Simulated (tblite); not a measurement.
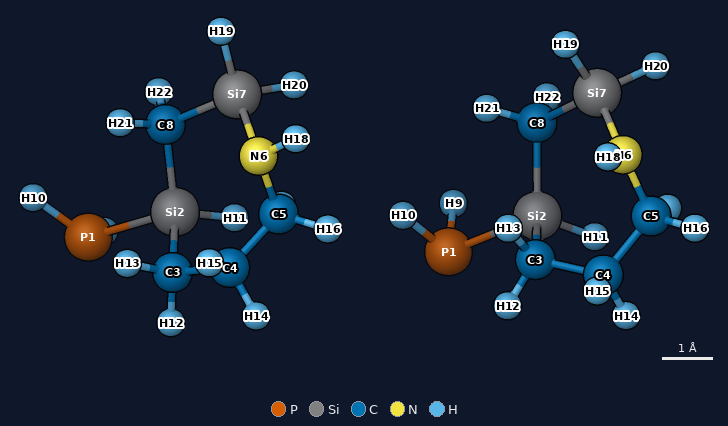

Two geometries of C4H14NPSi2, drawn at one scale. One is the start of a relaxation, the other its converged end. The picture is a ball-and-stick view, seen from a free direction.

Method: GFN2-xTB geometry optimisation, gas phase in tblite. 

**Which geometry has the lower energy?**

The right one is the relaxed one. The atom that moves furthest after the best rigid fit is an H atom (1.12 Å). By element the largest moves are H 1.12 Å, C 0.39 Å, P 0.31 Å, N 0.20 Å, Si 0.15 Å. Among the contacts that change: N–Si 1.804 → 1.713 Å, C–Si 1.845 → 1.910 Å, H–P 1.440 → 1.380 Å, C–Si 1.867 → 1.917 Å. Among the angles between lasting bonds that change: H–P–H 114.1° → 92.1°, C–N–Si 105.8° → 123.6°, Si–P–H 111.6° → 94.4°. Among other motions, torsion angles change about C–C by about 45°, C–C by about 40°, C–Si by about 30°. After 171 geometry steps the energy has fallen by 143.3 kJ/mol.

The GFN2-xTB geometry optimisation behind this (22 atoms in its input) took 3.5 s of wall time on one thread of Arm Neoverse N1, with a peak memory of 0.18 GiB. The host was shared with other jobs.
